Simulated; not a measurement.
# Is W(100) film of 2 layers a stable metal?, part 2 of 3

Question: is the lattice of W(100) film of 2 layers stable, and if so, what are its coupling constant and resistivity?

DFT PBE, scalar-relativistic, plane waves, PAW.

So far: Starting point; Rough relaxation.

## (3) Relaxation

The structure is brought to rest under this functional.

The input, input.yaml:

```yaml
crystal:
  lattice:
    - [3.160821043, 0.0, 0.0]
    - [0.0, 3.160821043, 0.0]
    - [0.0, 0.0, 26.9599998888]
  atoms:
    - { symbol: W, position: [0.0, 0.0, 0.211137784] }
    - { symbol: W, position: [0.5, 0.5, 0.2554794286] }
  periodic: [true, true, false]
kpoints:
  mp_grid: { grid: [10, 10, 1] }
hamiltonian:
  xc: pbe
scf:
  occupations: { method: gaussian, width: 0.1 }
output:
  forces: true
  stress: true
  eigenvalues: true
  write_density: true
  write_potential: true
  elf: true
  volumetric_format: npy
relax:
  adjacent_minimum: "off"
  f_tol: 0.005
  max_steps: 80
  cell: { stress_2d_tol: 0.02 }
```

The run is started by

```console
> dft run input.yaml --threads 4 --pin off --max-ram 16384MiB --backend cpu --events-out ev --progress --plain --runs-dir out
```

Numbers of over 12 decimals in the logs are rounded to 6 here.

The program printed:

```text
[the first part of the log is left out]
  E_hartree    = 20815.645207
  E_xc         = -529.020850
  E_vxc        = -471.146121  (∫ρ·V_xc dr)
  E_paw        = -17125.958908  (= ΣΔE_a)
  E_vpaw       = -250.705163  (= ΣTr[D̂ρ^β])
  E_aug_tail   = -0.000125  (compensation charges beyond the density's cutoff)
  E_ewald      = 17880.643380
  E_smearing   = -0.005802  (= −TS)
  E_closure    = 0.000000  (closes the sum)
  Σ components = -20765.405203   (vs F -20765.405203, Δ=0.00e0)
--- Forces (eV/Å), atoms counted from 1 ---
  atom   1  W      0.00000000     0.00000000     0.00087584
  atom   2  W      0.00000000     0.00000000    -0.00087584
  max |Σ_I F_I| component: 0.00e0 eV/Å
--- 2D stress c σ (N/m, compression-positive) ---
       -0.002949       0.000000      -0.000000
        0.000000      -0.002949      -0.000000
       -0.000000      -0.000000      -0.000000
  P = ½ c Tr σ = -0.0029 N/m
--- Band table (eV; the first three rows and the last of 21) ---
[...]
--- Relaxed structure (5 steps of the walk, 4 accepted, 1 SCFs on fresh bases) ---
[...]
cell:  # Å, volume = 272.8099 Å³
    - [3.181047, 0, 0]
    - [0, 3.181047, 0]
    - [0, 0, 26.9599998888]
  atoms:
    - { symbol: W, position: [0, 0, 0.211942] }
    - { symbol: W, position: [0.500000, 0.500000, 0.254675] }
```

It took 11 s on 4 threads of Arm Neoverse V2, shared host; peak memory 0.57 GiB; 40 s of CPU time.

The steps of the relaxation:

```
step  energy less that of the first step (eV)  largest force component (eV/Å)  volume (Å³)
   1                                   0.0000                          0.4034       269.35
   2                                   0.0096                          0.7763       275.43
   3                                  -0.0100                          0.0642       272.44
   4                                  -0.0101                          0.0196       272.93
   5                                  -0.0101                          0.0008       272.81
   6                                  -0.0103                          0.0009       272.81
```

The log counts 1 steps on a newly chosen plane-wave basis, not all of them marked here; energy and pressure can jump at such steps. Relaxation step 2 was tried and not accepted.

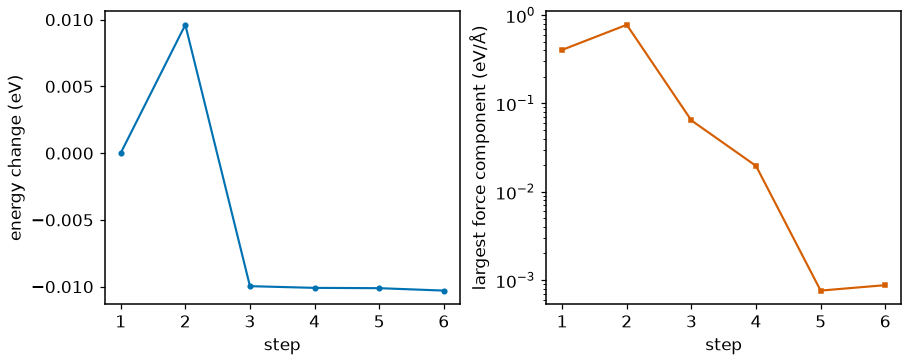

Energy and largest force along the relaxation.

| cell as run | before | after | change |
| --- | --- | --- | --- |
| a (Å) | 3.161 | 3.181 | +0.6 % |
| b (Å) | 3.161 | 3.181 | +0.6 % |

The atoms that moved most (Å, along periodic axes as changes of fractional coordinates times the final cell, across vacuum about the mean position):

```
atom     dx     dy      dz  length
  W1  0.000  0.000   0.022   0.022
  W2  0.000  0.000  -0.022   0.022
```

The relaxed structure:

```xyz
2
Lattice="3.1810 0.0000 0.0000 0.0000 3.1810 0.0000 0.0000 0.0000 26.9600" Properties=species:S:1:pos:R:3
W     0.0000    0.0000    5.7140
W     1.5905    1.5905    6.8660
```

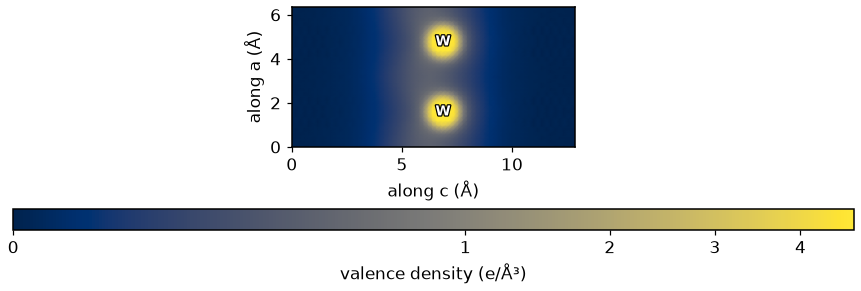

Valence density in the ca plane at fractional y = 0.500, with atoms of W within 0.2 Å of it. It is the smooth field of the valence electrons, not physical close to the nuclei. The colour scale is stretched toward low values. The far vacuum is left out of the map.

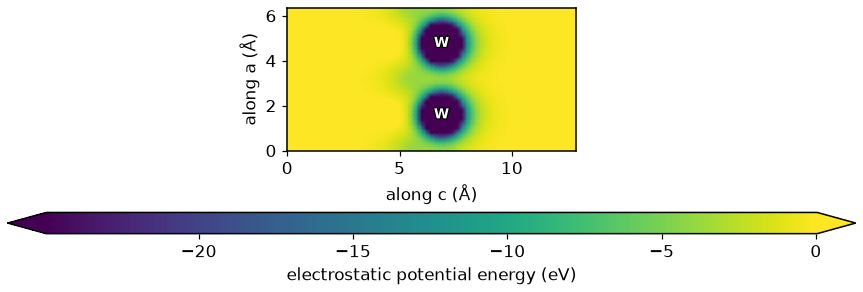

Electrostatic potential energy in the ca plane at fractional y = 0.500, with atoms of W within 0.2 Å of it. With pseudopotentials it is smooth inside the atoms' cores, unlike the true potential. The far vacuum is left out of the map.

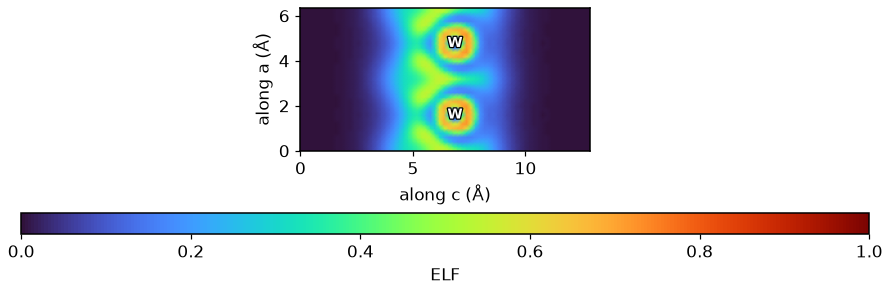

ELF in the ca plane at fractional y = 0.500, with atoms of W within 0.2 Å of it. It is the smooth field of the valence electrons, not physical close to the nuclei. The far vacuum is left out of the map.

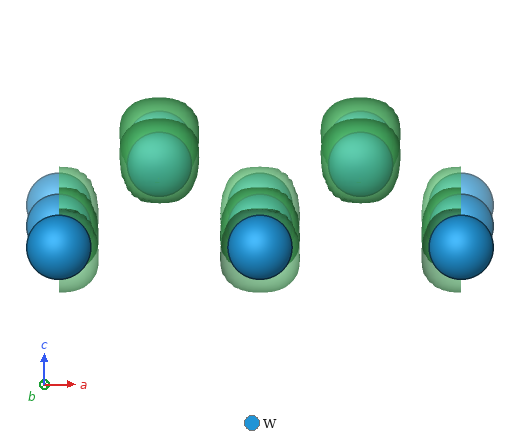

Surface of ELF = 0.66. 2×2×1 cells are drawn.

The relaxation ends with a largest force component of 8.8e-4 eV/Å.

## (4) Relaxing tightly for phonons

Phonons are second derivatives about the minimum, so the remaining forces must be small: the thresholds are tightened.

input.yaml, the sections that differ from step 3:

```yaml
crystal:
  lattice:
    - [3.1810473997, 0.0, 0.0]
    - [0.0, 3.1810473997, 0.0]
    - [0.0, 0.0, 26.9599998888]
  atoms:
    - { symbol: W, position: [0.0, 0.0, 0.2119423421] }
    - { symbol: W, position: [0.5, 0.5, 0.2546748705] }
  periodic: [true, true, false]
scf:
  occupations: { method: methfessel_paxton, width: 0.2 }
relax:
  adjacent_minimum: "off"
  f_tol: 0.001
  max_steps: 60
  cell: { stress_2d_tol: 0.002 }
# kpoints, hamiltonian, output: as in step 3
```

The program printed:

```text
[the first part of the log is left out]
  E_hartree    = 20803.594323
  E_xc         = -529.024665
  E_vxc        = -471.150752  (∫ρ·V_xc dr)
  E_paw        = -17125.957229  (= ΣΔE_a)
  E_vpaw       = -250.703340  (= ΣTr[D̂ρ^β])
  E_aug_tail   = -0.000124  (compensation charges beyond the density's cutoff)
  E_ewald      = 17868.762054
  E_smearing   = 0.008564  (= −TS)
  E_closure    = -0.000000  (closes the sum)
  Σ components = -20765.400556   (vs F -20765.400556, Δ=0.00e0)
--- Forces (eV/Å), atoms counted from 1 ---
  atom   1  W     -0.00000000     0.00000000     0.00037473
  atom   2  W      0.00000000    -0.00000000    -0.00037473
  max |Σ_I F_I| component: 5.42e-20 eV/Å
--- 2D stress c σ (N/m, compression-positive) ---
        0.001934       0.000000       0.000000
        0.000000       0.001934      -0.000000
        0.000000      -0.000000       0.000000
  P = ½ c Tr σ = 0.0019 N/m
--- Band table (eV; the first three rows and the last of 21) ---
[...]
--- Relaxed structure (3 steps of the walk, 2 accepted, 1 SCFs on fresh bases) ---
[...]
cell:  # Å, volume = 273.0282 Å³
    - [3.182320, 0, 0]
    - [0, 3.182320, 0]
    - [0, 0, 26.9599998888]
  atoms:
    - { symbol: W, position: [0.0, 0.0, 0.212001] }
    - { symbol: W, position: [0.5, 0.5, 0.254617] }
```

Run time: 8.7 s. Hardware: 4 threads; peak memory 0.57 GiB; 33 s of CPU time.

Little changed from the start: no atom moved by 0.005 Å and no cell edge by 0.1 %.

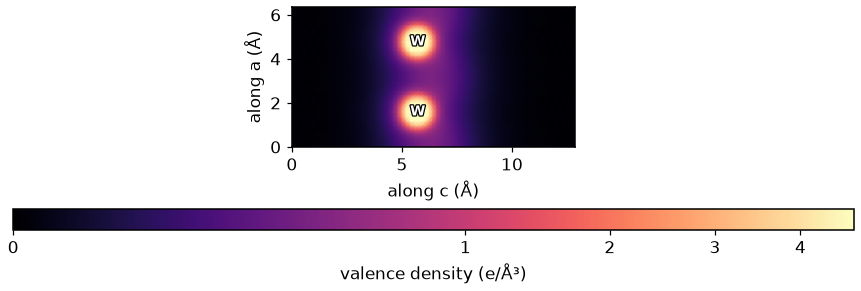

Valence density in the ca plane at fractional y = 0.000, with atoms of W within 0.2 Å of it. It is the smooth field of the valence electrons, not physical close to the nuclei. The map starts off the cell's origin, so that atoms lie inside it. The colour scale is stretched toward low values. The far vacuum is left out of the map.

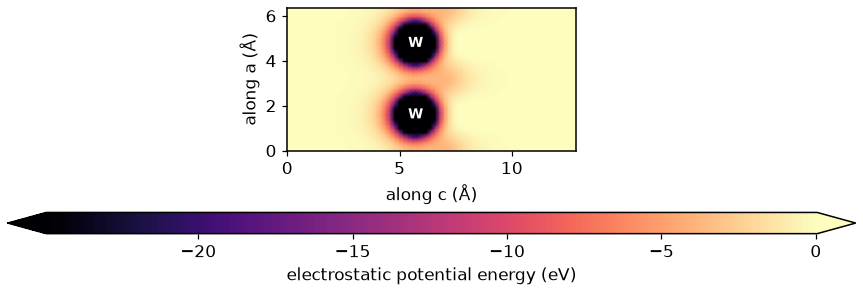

Electrostatic potential energy in the ca plane at fractional y = 0.000, with atoms of W within 0.2 Å of it. With pseudopotentials it is smooth inside the atoms' cores, unlike the true potential. The map starts off the cell's origin, so that atoms lie inside it. The far vacuum is left out of the map.

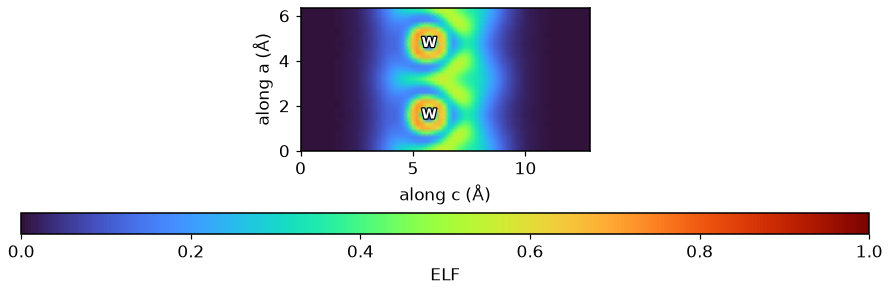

ELF in the ca plane at fractional y = 0.000, with atoms of W within 0.2 Å of it. It is the smooth field of the valence electrons, not physical close to the nuclei. The map starts off the cell's origin, so that atoms lie inside it. The far vacuum is left out of the map.

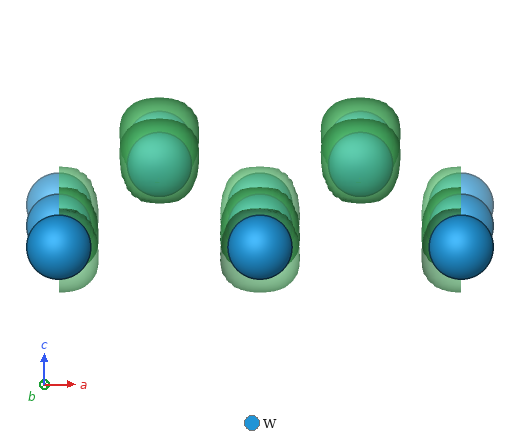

Surface of ELF = 0.66. 2×2×1 cells are drawn.

## (5) Phonons: q 2×2×1, k 6×6×1

Couplings are defined for a stable lattice alone, so phonons come first.

The input, input.yaml:

```yaml
crystal:
  lattice:
    - [3.1823199334, 0.0, 0.0]
    - [0.0, 3.1823199334, 0.0]
    - [0.0, 0.0, 26.9599998888]
  atoms:
    - { symbol: W, position: [0.0, 0.0, 0.2120005503] }
    - { symbol: W, position: [0.5, 0.5, 0.2546166623] }
  periodic: [true, true, false]
kpoints:
  mp_grid: { grid: [6, 6, 1] }
hamiltonian:
  xc: pbe
scf:
  occupations: { method: methfessel_paxton, width: 0.2 }
output:
  eigenvalues: true
phonons:
  method: dfpt
  qmesh: [2, 2, 1]
  temperatures: { t_max: 1000, t_step: 50 }
  qpath:
    path: [[0.0, 0.0, 0.0], [0.0, 0.5, 0.0], [0.5, 0.5, 0.0], [0.0, 0.0, 0.0]]
    npoints: 10
```

The program printed:

```text
Warning: crystal.symmetry: narrowed to the stabiliser of the run's FFT grids — unitary ops 16 → 8. A phonons.method: dfpt run fills in the rows of the dynamical matrix that it does not solve by its symmetry operations, which is exact only for operations that map its FFT grids onto themselves: filled in by any other, the frequencies could depend on the order in which like atoms are typed, or, by more than the grids' own error, on where the crystal sits among the grids' points. Excluded: 8 operations. The run can therefore solve more perturbations, solve them on more k-points, or both, and cost more. [rest of the remark cut]
[...]
Crystal: 2 atoms, lattice volume = 273.028 Å³
Basis set: ecut = 420 eV, 5379 PW (Γ), exchange–correlation on 48×48×384 points (8 copies of the dense FFT grid, shifted against one another)
Bands: 18, of which v1, the nominal top of the filled ones, is band 14 counted from 1 (13 counted from 0)
Symmetry: 16 space group operations
k-points: 10 of 36 (irreducible under 8 space group operations)
[...]
SCF iter   1: F=—  HF=-20765.365219 eV  |F-HF|=—  |Δ(HF+E_count)|=         —  Δρ=3.73e-3  dr2=2.21e-2  ethr=1.77e-3  ⟨swp⟩=10.3  Hψ=1311  notcnv=0
[...]
SCF iter   9: F=-20765.380798 eV  HF=-20765.380798 eV  |F-HF|=1.16e-10  |Δ(HF+E_count)|=   1.54e-9  S|Δr|=    0.00e0  Δρ=4.37e-8  dr2=3.46e-12  ethr=1.00e-12  ⟨swp⟩=14.1  Hψ=1737  notcnv=0
SCF 1 converged in 9 iterations: F = -20765.380798 eV  dr2 = 3.46e-12
[...]
NSCF: frozen V_eff on 10 k-points
[...]
DFPT response loops at q = (0, 0, 0) (fractional): preconditioner auto → none (partly filled bands, converged f_vac=0.779); β = 0.50; Broyden in place of MSR1
[...]
SCF converged after 9 iterations
Stability not checked: this state was not tested for a lower state beside it, because cold or Methfessel-Paxton smearing, or corrected tetrahedra, fill the levels in a way that the test cannot read (fill_not_monotonic; see scf.lower_state_search)
Free energy (F): -20765.380798 eV
[...]
Internal energy: -20765.386725 eV  (E = F + TS)
E sigma→0 (E₀):  -20765.382279 eV
Entropy (-TS):   0.005927 eV (2.964 meV/atom)
Fermi energy:    -4.229252 eV
Step filling:    the computed levels leave a gap of 0.0681 eV = 0.3 smearing widths at the electron count; against every level under it full and every level over it empty, smearing changes F+E_penalty+E_count by +2.573 meV and its σ→0 estimate by +1.091 meV
[...]
--- Band table (eV; the first three rows and the last of 10) ---
  k-point 0: bands = [... 10 lower, -7.3969, -5.4223, -4.5440, -4.1904, -3.9091, -3.9091, -2.5246, -2.5246]
  k-point 1: bands = [... 10 lower, -7.3550, -5.9529, -5.0641, -4.4933, -4.3837, -3.0994, -2.9230, -1.5901]
  k-point 2: bands = [... 10 lower, -6.4454, -6.2840, -6.1139, -5.4204, -3.8789, -2.0586, -1.5704, -0.8263]
  k-point 9: bands = [... 10 lower, -5.7294, -5.7294, -4.5797, -4.5797, -2.5214, -2.5214, -0.8219, -0.8219]
--- Phonons (Γ-DFPT): 4 representative perturbations + reference (Σ response iterations 16) ---
  ASR residual: 8.163e-5 → 0.000e0 eV/Å²; symmetrization residual: 1.122e-5 eV/Å²
  The last average, over the group as it would stand without the narrowing to the FFT grids, took up to 4.136e-15 eV/Å² of the zone centre's force constants
  ASR residual per site (eV/Å²): 8.16e-5 8.16e-5
  Γ frequencies (cm⁻¹): 0.00 0.00 0.00 71.80 71.80 246.52
--- Phonons (arbitrary-q DFPT): 3 irreducible q on the 2×2×1 mesh ---
  q = [0.0000, 0.0000, 0.0000] (star 1, of the zone-centre solve; hermiticity 1.09e-6, symmetrization 1.56e-13, taken by the last average 6.92e-16): -0.00 -0.00 0.00 71.80 71.80 246.52
  q = [0.0000, -0.5000, 0.0000] (star 2, 6 solved perturbations on 16 of 36 k-point pairs; hermiticity 1.02e-6, symmetrization 1.95e-9, taken by the last average 4.06e-7): 76.98 76.98 122.26 122.26 212.47 212.47
  q = [-0.5000, -0.5000, 0.0000] (star 1, 4 solved perturbations in 52 linear systems a pass and spin channel, the states on 16 of 36 k-point pairs; hermiticity 9.69e-7, symmetrization 1.12e-8, taken by the last average 3.64e-8): 47.30 47.30 124.63 124.63 175.22 175.22
  sum rule: each row above includes the acoustic sum rule's correction from the zone centre's row sums; it moved no ω² by more than (0.35 cm⁻¹)²
  mesh force constants: q→R imaginary residual 2.71e-17; ASR residual 8.163e-5 → 0.000e0 eV/Å²; symmetrization residual 1.243e-14 eV/Å²
  interpolated dispersion: 31 rows × 6 modes
  density of states and harmonic sums: on the 20×20×1 q-mesh, interpolated from the force constants of a 2×2×1 supercell (no non-analytic term)
  largest difference from the sums on the solved wave vectors: F 8.83e-3 eV, S 1.34e-5 and C_V 1.34e-5 eV/K
  zero-point energy: 0.043984 eV/cell   skipped modes (ω ≤ 0): 44, of them read as no rigid motion or as one in doubt: 41 (6.800e-1 modes/cell left out, lowest -76.48 cm⁻¹)   left out of the sums: 1.15e-1 of the cell's modes: C_V's classical limit lies that fraction below 3 k_B per atom; for a crystal, a wire or a layer, F and S can be off by more, and a phonons.interpolated_qmesh denser along its periods is the remedy for the sampling
```

It took 30 s on 4 threads; peak memory 0.85 GiB.

Numbers from this step:

```yaml
share_of_imaginary_modes_in_the_plain_interpolation_between_solved_wavevectors: 0.1107
highest_frequency_solved_or_plainly_interpolated: 246.5 cm⁻¹
```

Solved on the 2×2×1 mesh alone; all other wavevectors are interpolated. Phonon branches along the path, in cm⁻¹:

```
point  branch 1  branch 2  branch 3  branch 4  branch 5  branch 6
    Γ         0         0         0        72        72       246
    X        77        77       122       122       212       212
    M        47        47       125       125       175       175
    Γ         0         0         0        72        72       246
```

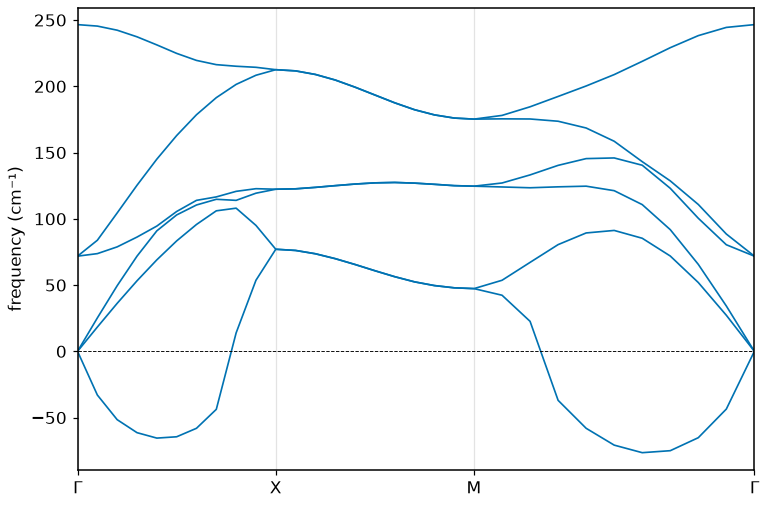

Phonon branches along the path.

Lowest modes at the softest wavevector of the mesh. Modes at q = (0.500, 0.500, 0.000):

```
mode  frequency (cm⁻¹)
   1              47.3
   2              47.3
   3             124.6
   4             124.6
   5             175.2
   6             175.2
```

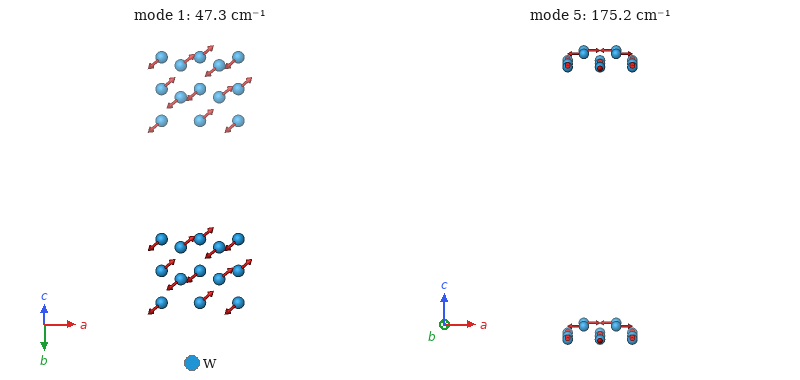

Displacement patterns of modes 1 and 5 at q = (0.500, 0.500, 0.000); arrows are exaggerated. 2×2×2 cells are drawn. Some periodic images of atoms are drawn too.

Among the solved wavevectors the lowest mode, translations apart, is 47.3 cm⁻¹, so these are real on this k mesh.

(Continued in part 3 of 3.)

[Logs are printed without paths, hosts, clocks, repeated set-up lines and the standing remarks that a program may print on its own settings, such as how far it seeks lower states.]

[Hosts, paths, dates, database ids (printed as entryN), source tags and the programs' standing remarks are cut or masked in the printed files.]
